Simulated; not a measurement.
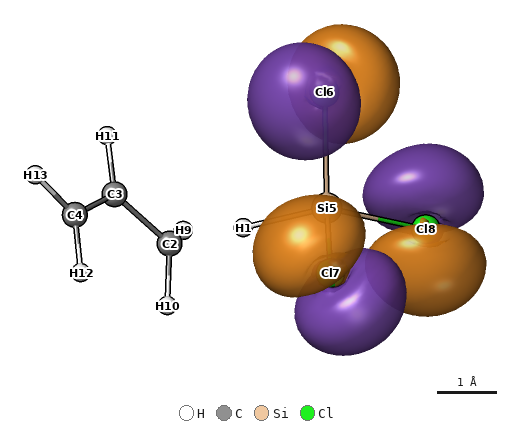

The picture shows: Cl₃HSi···C₃H₅ (doublet). The HOMO−1 (β) at ±0.1 Å⁻³ᐟ² (orange and purple are the two phases), seen from one side.

A transition-state structure; geometry: PBE0-D4/def2-TZVP.

All numbers below come from an electronic-structure code, UKS PBE0-D4/def2-TZVPP.

Input file:

```
crystal:
  periodic: [false, false, false]
  atoms:
    - {symbol: H, position_ang: [-0.411944, 0.618639, 0.566052]}
    - {symbol: C, position_ang: [-1.125839, -0.535107, 0.192396]}
    - {symbol: C, position_ang: [-0.155317, -1.516951, -0.204855]}
    - {symbol: C, position_ang: [0.285997, -1.679964, -1.463333]}
    - {symbol: Si, position_ang: [0.564040, 1.974669, 0.864848]}
    - {symbol: Cl, position_ang: [2.328623, 1.303213, 1.655681]}
    - {symbol: Cl, position_ang: [0.958760, 2.930804, -0.902678]}
    - {symbol: Cl, position_ang: [-0.268674, 3.320827, 2.164927]}
    - {symbol: H, position_ang: [-1.658613, -0.697544, 1.125548]}
    - {symbol: H, position_ang: [-1.732375, -0.092745, -0.594938]}
    - {symbol: H, position_ang: [0.280904, -2.126019, 0.582886]}
    - {symbol: H, position_ang: [-0.110384, -1.086734, -2.281058]}
    - {symbol: H, position_ang: [1.045022, -2.412987, -1.705574]}
basis:
  gaussian: {orbitals: def2-TZVPP}
magnetization: {spin_polarized: true, initial_magnetization: 1}
hamiltonian: {xc: pbe0, dispersion: d4}
output: {orbitals: {seedname: orbitals}}
```

Run with:

```sh
dft run in.yaml --threads 4 --pin off --events-out ev --progress --plain --max-ram 66560MiB --backend cuda --devices 0, --max-vram 37GiB
```

Question: Describe this orbital and give its energy.

Answer: Its weight (Hirshfeld) is mainly on Cl7 (about 35 %), Cl6 (about 30 %) and Cl8 (about 30 %); largely a combination of lone pairs on Cl7, Cl6 and Cl8. Its energy is −9.12 eV.

Run time: a run of the PBE0-D4/def2-TZVPP calculation behind this (13 atoms in its input) took 4.2 s of wall time on one NVIDIA H100 GPU, with 4 threads of AMD EPYC 7R13. The host and GPU were shared with other jobs. The program was a development build.
